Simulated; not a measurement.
# Nudged elastic band of BSiH4SBr (part 1 of 2)

System: BSiH4SBr.
Method: UKS PBE0-D4/def2-SVP.

The run did not end well. It belongs to a series of runs on one base structure; here: band between the two ends.

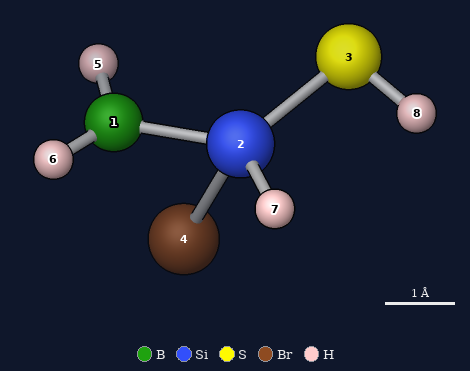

**Figure 1.** The structure as given in the input (ball-and-stick view, seen at a tilt; atoms are numbered from 1 in the order of the input). Bond lengths as drawn: Br–Si 2.36 Å, B–H 1.20 Å, B–Si 1.95 Å, H–S 1.35 Å, H–Si 1.49 Å and S–Si 2.12 Å.

**Input file**
```yaml
crystal:
  periodic: [false, false, false]
  atoms:
    - { symbol: B, position_ang: [0.112547, 1.493458, -0.232817] }
    - { symbol: Si, position_ang: [-0.363384, -0.347646, 0.205941] }
    - { symbol: S, position_ang: [0.887432, -1.58667, 1.389382] }
    - { symbol: Br, position_ang: [0.448536, 0.006699, -1.986338] }
    - { symbol: H, position_ang: [1.216447, 1.87836, 0.059015] }
    - { symbol: H, position_ang: [-0.749682, 2.241351, -0.618947] }
    - { symbol: H, position_ang: [-1.680163, -1.012026, 0.00893] }
    - { symbol: H, position_ang: [0.220467, -2.730726, 1.118933] }
magnetization:
  spin_polarized: true
basis:
  gaussian: { orbitals: def2-SVP }
hamiltonian:
  xc: pbe0
  dispersion: d4
neb:
  order_check: false
  images: 5
  f_tol: 0.05
  max_iterations: 60
  final_atoms:
    - { symbol: B, position_ang: [0.01420887, 1.48823094, -0.07288866] }
    - { symbol: Si, position_ang: [-0.40361206, -0.3600304, 0.07825506] }
    - { symbol: S, position_ang: [0.48715741, -1.6850477, 1.47434939] }
    - { symbol: Br, position_ang: [-1.12122988, -1.57853432, -1.63207079] }
    - { symbol: H, position_ang: [0.47008158, 1.95602275, 0.94401115] }
    - { symbol: H, position_ang: [-0.63874114, 2.10576009, -0.87730717] }
    - { symbol: H, position_ang: [0.9280903, 0.80921247, -0.68148435] }
    - { symbol: H, position_ang: [0.3562449, -2.79281383, 0.71123437] }
  initial_path:
    images:
      - { positions_ang: [[0.112547, 1.493458, -0.232817], [-0.363384, -0.347646, 0.205941], [0.887432, -1.58667, 1.389382], [0.448536, 0.006699, -1.986338], [1.216447, 1.87836, 0.059015], [-0.749682, 2.241351, -0.618947], [-1.680163, -1.012026, 0.00893], [0.220467, -2.730726, 1.118933]] }
      - { positions_ang: [[0.04524359, 1.44899615, -0.1559335], [-0.34671977, -0.4064017, 0.06626115], [0.88135788, -1.55791181, 1.34261939], [0.44946296, -0.3659471, -2.08085656], [0.99766729, 1.86679929, 0.30834308], [-0.74375976, 2.20673572, -0.66057534], [-1.52234739, -0.51111063, 0.10971666], [0.33129521, -2.73835993, 1.01452412]] }
      - { positions_ang: [[-0.02205982, 1.40453431, -0.07905], [-0.33005555, -0.46515739, -0.07341871], [0.87528376, -1.52915361, 1.29585679], [0.45038992, -0.73859319, -2.17537513], [0.77888758, 1.85523857, 0.55767116], [-0.73783753, 2.17212045, -0.70220368], [-1.36453179, -0.01019527, 0.21050332], [0.44212342, -2.74599387, 0.91011524]] }
      - { positions_ang: [[-0.08936323, 1.36007246, -0.00216651], [-0.31339132, -0.52391309, -0.21309856], [0.86920965, -1.50039542, 1.24909418], [0.45131688, -1.11123929, -2.26989369], [0.56010787, 1.84367786, 0.80699925], [-0.73191529, 2.13750517, -0.74383201], [-1.20671618, 0.4907201, 0.31128998], [0.55295163, -2.7536278, 0.80570636]] }
      - { positions_ang: [[-0.0548392, 1.40279195, -0.02574056], [-0.3434649, -0.46928553, -0.11598069], [0.7418589, -1.56194618, 1.32417925], [-0.07286538, -1.2670043, -2.05728606], [0.53009911, 1.88112616, 0.85266988], [-0.70085724, 2.12692348, -0.78832373], [-0.49511402, 0.59688422, -0.0196348], [0.48738272, -2.76668981, 0.7742157]] }
      - { positions_ang: [[-0.02031516, 1.44551145, -0.04931461], [-0.37353848, -0.41465796, -0.01886281], [0.61450816, -1.62349694, 1.39926432], [-0.59704763, -1.42276931, -1.84467842], [0.50009035, 1.91857445, 0.89834052], [-0.66979919, 2.11634179, -0.83281545], [0.21648814, 0.70304834, -0.35055958], [0.42181381, -2.77975182, 0.74272503]] }
      - { positions_ang: [[0.01420887, 1.48823094, -0.07288866], [-0.40361206, -0.3600304, 0.07825506], [0.48715741, -1.6850477, 1.47434939], [-1.12122988, -1.57853432, -1.63207079], [0.47008158, 1.95602275, 0.94401115], [-0.63874114, 2.10576009, -0.87730717], [0.9280903, 0.80921247, -0.68148435], [0.3562449, -2.79281383, 0.71123437]] }
```

Machine: 2 threads of AMD EPYC (Zen 3), 24 GiB of memory available, shared host.

Launched with:
```bash
dft run input.yaml --threads 2 --pin off --max-ram 3072MiB --backend cpu --events-out ev --progress --plain --runs-dir out
```

**What the program printed**
```
Engine: dft, x86_64-unknown-linux-gnu
Functional definition: PBE0
  parameter a = 0.25
  parameter kappa = 0.804
  parameter beta = 0.06672455060314922
  exchange = (1 - a)*pbe_x(kappa = kappa, mu = beta*pi^2/3) + a*exact_x
  correlation = pbe_c(beta = beta)
1056 factors; integrals over basis functions are off by at most 3.3e-4 eV
mean field evaluation 1: about -89468.6390 eV, gradient 1.7e1 eV
mean field evaluation 2: about -89468.3855 eV, gradient 1.8e1 eV
mean field evaluation 4: about -89470.7054 eV, gradient 7.5e-1 eV
mean field evaluation 8: about -89470.7198 eV, gradient 1.2e-2 eV
mean field -89470.71985093 eV, -3287.9883090896 hartree, gradient 4.5e-5 eV, S^2 0.000000; 0 other end points of the search recorded, 0 dependent functions left out
the calculation of the forces begins
reference -89470.71987621 eV, -3287.9883100185 hartree; 37, 37 occupied and 65, 65 virtual orbitals, 1056 factors
1056 factors; integrals over basis functions are off by at most 6.4e-4 eV
mean field evaluation 16: about -89466.8250 eV, gradient 2.3e1 eV
mean field -89470.71364212 eV, -3287.9880809199 hartree, gradient 2.4e-5 eV, S^2 0.000000; 0 other end points of the search recorded, 0 dependent functions left out
[... from here on the field's lines of each further geometry are left out, up to the last ...]
NEB iter   1: max|band force component| = 1.962e1 eV/Å  barrier→ = 8.1701 eV  barrier← = 8.1718 eV  Δτ_max = 0.1936 Å  (396 SCF iters)
NEB iter   2: max|band force component| = 8.801e0 eV/Å  barrier→ = 5.3158 eV  barrier← = 5.3175 eV  Δτ_max = 0.2000 Å  (181 SCF iters)
NEB iter   3: max|band force component| = 4.036e0 eV/Å  barrier→ = 3.8889 eV  barrier← = 3.8906 eV  Δτ_max = 0.2000 Å  (162 SCF iters)
NEB iter   4: max|band force component| = 1.424e0 eV/Å  barrier→ = 3.2576 eV  barrier← = 3.2594 eV  Δτ_max = 0.1978 Å  (164 SCF iters)
NEB iter   5: max|band force component| = 1.022e0 eV/Å  barrier→ = 2.8229 eV  barrier← = 2.8246 eV  Δτ_max = 0.2000 Å  (165 SCF iters)
NEB iter   6: max|band force component| = 1.362e0 eV/Å  barrier→ = 2.3164 eV  barrier← = 2.3182 eV  Δτ_max = 0.0999 Å  (165 SCF iters)
NEB iter   7: max|band force component| = 1.490e0 eV/Å  barrier→ = 2.1159 eV  barrier← = 2.1177 eV  Δτ_max = 0.0511 Å  (155 SCF iters)
NEB iter   8: max|band force component| = 1.033e0 eV/Å  barrier→ = 1.9928 eV  barrier← = 1.9945 eV  Δτ_max = 0.0501 Å  (155 SCF iters)
NEB iter   9: max|band force component| = 4.120e-1 eV/Å  barrier→ = 1.9190 eV  barrier← = 1.9207 eV  CI = image 4  Δτ_max = 0.0500 Å  (155 SCF iters)
NEB iter  10: max|band force component| = 4.926e-1 eV/Å  barrier→ = 1.9191 eV  barrier← = 1.9208 eV  CI = image 4  Δτ_max = 0.0993 Å  (147 SCF iters)
NEB iter  11: max|band force component| = 3.811e-1 eV/Å  barrier→ = 1.8577 eV  barrier← = 1.8594 eV  CI = image 4  Δτ_max = 0.0999 Å  (154 SCF iters)
NEB iter  12: max|band force component| = 3.453e-1 eV/Å  barrier→ = 1.8019 eV  barrier← = 1.8036 eV  CI = image 4  Δτ_max = 0.1003 Å  (148 SCF iters)
NEB iter  13: max|band force component| = 4.401e-1 eV/Å  barrier→ = 1.7524 eV  barrier← = 1.7541 eV  CI = image 4  Δτ_max = 0.1001 Å  (153 SCF iters)
NEB iter  14: max|band force component| = 4.142e-1 eV/Å  barrier→ = 1.6975 eV  barrier← = 1.6992 eV  CI = image 4  Δτ_max = 0.1988 Å  (152 SCF iters)
NEB iter  15: max|band force component| = 4.006e-1 eV/Å  barrier→ = 1.5977 eV  barrier← = 1.5994 eV  CI = image 4  Δτ_max = 0.2000 Å  (152 SCF iters)
NEB iter  16: max|band force component| = 5.165e-1 eV/Å  barrier→ = 1.4887 eV  barrier← = 1.4904 eV  CI = image 4  Δτ_max = 0.1002 Å  (149 SCF iters)
NEB iter  17: max|band force component| = 5.582e-1 eV/Å  barrier→ = 1.4478 eV  barrier← = 1.4496 eV  CI = image 4  Δτ_max = 0.1009 Å  (152 SCF iters)
NEB iter  18: max|band force component| = 5.623e-1 eV/Å  barrier→ = 1.3993 eV  barrier← = 1.4010 eV  CI = image 4  Δτ_max = 0.2000 Å  (153 SCF iters)
NEB iter  19: max|band force component| = 7.643e-1 eV/Å  barrier→ = 1.4356 eV  barrier← = 1.4374 eV  CI = image 4  Δτ_max = 0.1005 Å  (154 SCF iters)
NEB iter  20: max|band force component| = 6.000e-1 eV/Å  barrier→ = 1.4496 eV  barrier← = 1.4514 eV  CI = image 4  Δτ_max = 0.1000 Å  (153 SCF iters)
NEB iter  21: max|band force component| = 6.316e-1 eV/Å  barrier→ = 1.4153 eV  barrier← = 1.4171 eV  CI = image 4  Δτ_max = 0.1006 Å  (152 SCF iters)
NEB iter  22: max|band force component| = 5.348e-1 eV/Å  barrier→ = 1.4050 eV  barrier← = 1.4067 eV  CI = image 4  Δτ_max = 0.1011 Å  (152 SCF iters)
NEB iter  23: max|band force component| = 5.067e-1 eV/Å  barrier→ = 1.3952 eV  barrier← = 1.3969 eV  CI = image 4  Δτ_max = 0.1002 Å  (152 SCF iters)
NEB iter  24: max|band force component| = 5.736e-1 eV/Å  barrier→ = 1.4071 eV  barrier← = 1.4088 eV  CI = image 4  Δτ_max = 0.0504 Å  (151 SCF iters)
NEB iter  25: max|band force component| = 3.841e-1 eV/Å  barrier→ = 1.4143 eV  barrier← = 1.4161 eV  CI = image 4  Δτ_max = 0.0500 Å  (146 SCF iters)
NEB iter  26: max|band force component| = 3.563e-1 eV/Å  barrier→ = 1.4039 eV  barrier← = 1.4056 eV  CI = image 4  Δτ_max = 0.0499 Å  (147 SCF iters)
NEB iter  27: max|band force component| = 4.208e-1 eV/Å  barrier→ = 1.4092 eV  barrier← = 1.4109 eV  CI = image 4  Δτ_max = 0.0499 Å  (146 SCF iters)
NEB iter  28: max|band force component| = 3.154e-1 eV/Å  barrier→ = 1.4072 eV  barrier← = 1.4089 eV  CI = image 4  Δτ_max = 0.0499 Å  (143 SCF iters)
NEB iter  29: max|band force component| = 2.860e-1 eV/Å  barrier→ = 1.4036 eV  barrier← = 1.4054 eV  CI = image 4  Δτ_max = 0.0997 Å  (142 SCF iters)
NEB iter  30: max|band force component| = 2.042e-1 eV/Å  barrier→ = 1.3967 eV  barrier← = 1.3984 eV  CI = image 4  Δτ_max = 0.1942 Å  (152 SCF iters)
NEB iter  31: max|band force component| = 1.328e-1 eV/Å  barrier→ = 1.3957 eV  barrier← = 1.3974 eV  CI = image 4  Δτ_max = 0.2000 Å  (153 SCF iters)
NEB iter  32: max|band force component| = 1.652e-1 eV/Å  barrier→ = 1.3879 eV  barrier← = 1.3897 eV  CI = image 4  Δτ_max = 0.1004 Å  (150 SCF iters)
NEB iter  33: max|band force component| = 3.597e-1 eV/Å  barrier→ = 1.3972 eV  barrier← = 1.3989 eV  CI = image 4  Δτ_max = 0.0502 Å  (152 SCF iters)
NEB iter  34: max|band force component| = 1.939e-1 eV/Å  barrier→ = 1.3960 eV  barrier← = 1.3977 eV  CI = image 4  Δτ_max = 0.1002 Å  (151 SCF iters)
NEB iter  35: max|band force component| = 3.435e-1 eV/Å  barrier→ = 1.3927 eV  barrier← = 1.3944 eV  CI = image 4  Δτ_max = 0.0500 Å  (153 SCF iters)
NEB iter  36: max|band force component| = 1.294e-1 eV/Å  barrier→ = 1.3936 eV  barrier← = 1.3954 eV  CI = image 4  Δτ_max = 0.1004 Å  (147 SCF iters)
NEB iter  37: max|band force component| = 1.641e-1 eV/Å  barrier→ = 1.3954 eV  barrier← = 1.3971 eV  CI = image 4  Δτ_max = 0.1003 Å  (152 SCF iters)
NEB iter  38: max|band force component| = 1.729e-1 eV/Å  barrier→ = 1.3979 eV  barrier← = 1.3997 eV  CI = image 4  Δτ_max = 0.2000 Å  (157 SCF iters)
NEB iter  39: max|band force component| = 2.177e-1 eV/Å  barrier→ = 1.4015 eV  barrier← = 1.4033 eV  CI = image 4  Δτ_max = 0.1006 Å  (158 SCF iters)
NEB iter  40: max|band force component| = 2.407e-1 eV/Å  barrier→ = 1.3960 eV  barrier← = 1.3977 eV  CI = image 4  Δτ_max = 0.0501 Å  (151 SCF iters)
NEB iter  41: max|band force component| = 2.271e-1 eV/Å  barrier→ = 1.3982 eV  barrier← = 1.3999 eV  CI = image 4  Δτ_max = 0.0502 Å  (146 SCF iters)
NEB iter  42: max|band force component| = 2.718e-1 eV/Å  barrier→ = 1.3953 eV  barrier← = 1.3970 eV  CI = image 4  Δτ_max = 0.1006 Å  (153 SCF iters)
NEB iter  43: max|band force component| = 3.396e-1 eV/Å  barrier→ = 1.3947 eV  barrier← = 1.3964 eV  CI = image 4  Δτ_max = 0.1988 Å  (152 SCF iters)
NEB iter  44: max|band force component| = 5.446e-1 eV/Å  barrier→ = 1.3950 eV  barrier← = 1.3967 eV  CI = image 4  Δτ_max = 0.1007 Å  (154 SCF iters)
NEB iter  45: max|band force component| = 4.573e-1 eV/Å  barrier→ = 1.3989 eV  barrier← = 1.4006 eV  CI = image 4  Δτ_max = 0.1023 Å  (157 SCF iters)
NEB iter  46: max|band force component| = 3.258e-1 eV/Å  barrier→ = 1.4063 eV  barrier← = 1.4080 eV  CI = image 4  Δτ_max = 0.1003 Å  (157 SCF iters)
NEB iter  47: max|band force component| = 1.100e-1 eV/Å  barrier→ = 1.4060 eV  barrier← = 1.4078 eV  CI = image 4  Δτ_max = 0.0998 Å  (158 SCF iters)
NEB iter  48: max|band force component| = 4.361e-1 eV/Å  barrier→ = 1.4073 eV  barrier← = 1.4090 eV  CI = image 4  Δτ_max = 0.0501 Å  (153 SCF iters)
NEB iter  49: max|band force component| = 1.204e-1 eV/Å  barrier→ = 1.4105 eV  barrier← = 1.4123 eV  CI = image 4  Δτ_max = 0.1017 Å  (157 SCF iters)
NEB iter  50: max|band force component| = 2.089e-1 eV/Å  barrier→ = 1.4142 eV  barrier← = 1.4159 eV  CI = image 4  Δτ_max = 0.0502 Å  (152 SCF iters)
NEB iter  51: max|band force component| = 1.535e-1 eV/Å  barrier→ = 1.4181 eV  barrier← = 1.4199 eV  CI = image 4  Δτ_max = 0.0999 Å  (156 SCF iters)
NEB iter  52: max|band force component| = 2.838e-1 eV/Å  barrier→ = 1.4204 eV  barrier← = 1.4222 eV  CI = image 4  Δτ_max = 0.0502 Å  (159 SCF iters)
NEB iter  53: max|band force component| = 2.879e-1 eV/Å  barrier→ = 1.4253 eV  barrier← = 1.4271 eV  CI = image 4  Δτ_max = 0.0501 Å  (153 SCF iters)
NEB iter  54: max|band force component| = 2.502e-1 eV/Å  barrier→ = 1.4252 eV  barrier← = 1.4270 eV  CI = image 4  Δτ_max = 0.1006 Å  (159 SCF iters)
NEB iter  55: max|band force component| = 3.140e-1 eV/Å  barrier→ = 1.4315 eV  barrier← = 1.4333 eV  CI = image 4  Δτ_max = 0.1994 Å  (156 SCF iters)
NEB iter  56: max|band force component| = 3.205e-1 eV/Å  barrier→ = 1.4375 eV  barrier← = 1.4393 eV  CI = image 4  Δτ_max = 0.2000 Å  (159 SCF iters)
NEB iter  57: max|band force component| = 4.142e-1 eV/Å  barrier→ = 1.4553 eV  barrier← = 1.4571 eV  CI = image 4  Δτ_max = 0.1001 Å  (158 SCF iters)
NEB iter  58: max|band force component| = 3.027e-1 eV/Å  barrier→ = 1.4427 eV  barrier← = 1.4445 eV  CI = image 4  Δτ_max = 0.1001 Å  (157 SCF iters)
NEB iter  59: max|band force component| = 3.166e-1 eV/Å  barrier→ = 1.4358 eV  barrier← = 1.4376 eV  CI = image 4  Δτ_max = 0.0496 Å  (154 SCF iters)
the calculation of the forces begins
reference -89469.28661280 eV, -3287.9356385597 hartree; 37, 37 occupied and 65, 65 virtual orbitals, 1054 factors
these checks for a lower state are left out or cut short: starts, cluster_reference, orbital_swaps, neighbouring_geometries, increment
1057 factors; integrals over basis functions are off by at most 6.7e-4 eV
mean field -89470.64843506 eV, -3287.9856846046 hartree, gradient 1.3e-5 eV, S^2 0.000000; 0 other end points of the search recorded, 0 dependent functions left out
the calculation of the forces begins
reference -89470.64846090 eV, -3287.9856855544 hartree; 37, 37 occupied and 65, 65 virtual orbitals, 1057 factors
NEB iter  60: max|band force component| = 7.892e-1 eV/Å  barrier→ = 1.4677 eV  barrier← = 1.4694 eV  CI = image 4  Δτ_max = 0.0250 Å  (157 SCF iters)
```

The PBE0-D4/def2-SVP path search behind this (8 atoms in its input) lasted 17 min of wall time on 2 threads of AMD EPYC 7B13 (Zen 3). The machine was shared, and the program was a development build.
